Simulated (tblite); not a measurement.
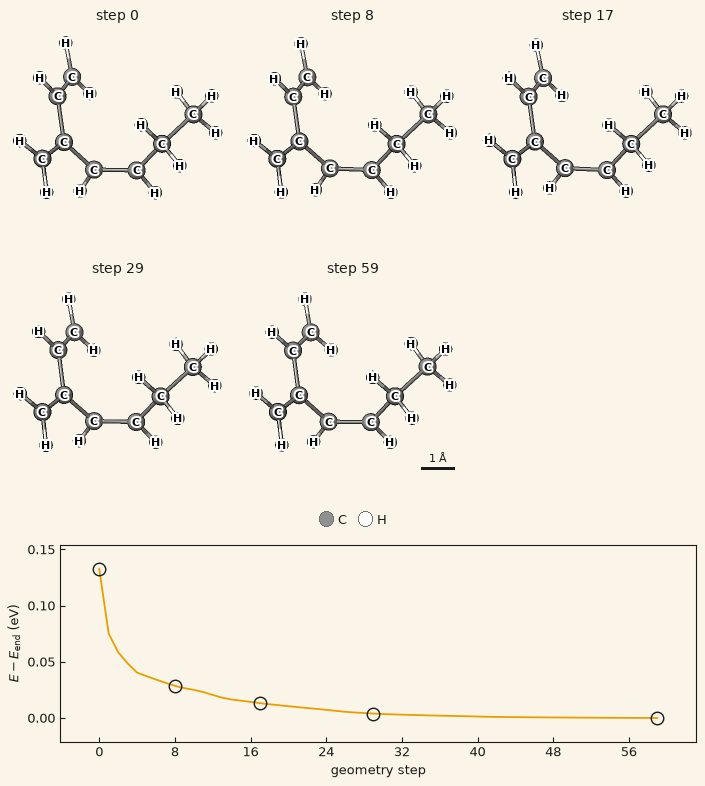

Frames of a relaxation of C₈H₁₂, marked on the history of the run. A ball-and-stick model, seen at a tilt.

These are results of GFN2-xTB geometry optimisation, gas phase (tblite 0.8.0), not measurements. 

### What happens along the run?

An H atom moves most after the best rigid fit: 0.27 Å. Largest moves by element: H 0.27 Å, C 0.14 Å. Among the contacts that change: C–C 1.445 → 1.481 Å, C–H 1.099 → 1.077 Å, C–C 1.478 → 1.457 Å, C–C 1.339 → 1.324 Å. Among the angles between lasting bonds that change: C–C–C 124.3° → 118.0°, C–C–C 118.0° → 121.0°, H–C–H 105.6° → 108.1°. After 59 geometry steps the energy has fallen by 0.133 eV. From step 0 to 8: C and H atoms move most (0.06 Å), energy −0.104 eV. From step 8 to 17: an H atom moves most (0.10 Å), energy −0.015 eV. From step 17 to 29: an H atom moves most (0.09 Å), energy −0.009 eV. From step 29 to 59: an H atom moves most (0.09 Å), energy −0.004 eV.

| step | E − E(0), eV |
| --- | --- |
| 0 | 0.0000 |
| 1 | -0.0577 |
| 2 | -0.0742 |
| 3 | -0.0842 |
| 4 | -0.0924 |
| 5 | -0.0956 |
| 6 | -0.0986 |
| 7 | -0.1014 |
| 8 | -0.1042 |
| 9 | -0.1062 |
| 10 | -0.1078 |
| 13 | -0.1147 |
| 15 | -0.1174 |
| 18 | -0.1206 |
| 20 | -0.1223 |
| 23 | -0.1247 |
| 25 | -0.1264 |
| 28 | -0.1284 |
| 31 | -0.1296 |
| 33 | -0.1301 |
| 36 | -0.1308 |
| 38 | -0.1311 |
| 41 | -0.1317 |
| 44 | -0.1320 |
| 46 | -0.1322 |
| 49 | -0.1324 |
| 51 | -0.1325 |
| 54 | -0.1326 |
| 56 | -0.1327 |
| 59 | -0.1328 |

Run time: the GFN2-xTB geometry optimisation behind this (20 atoms in its input) took 0.38 s (wall time) on one thread of Arm Neoverse V1, with a peak memory of 0.18 GiB. The host was shared, so the time is rough.
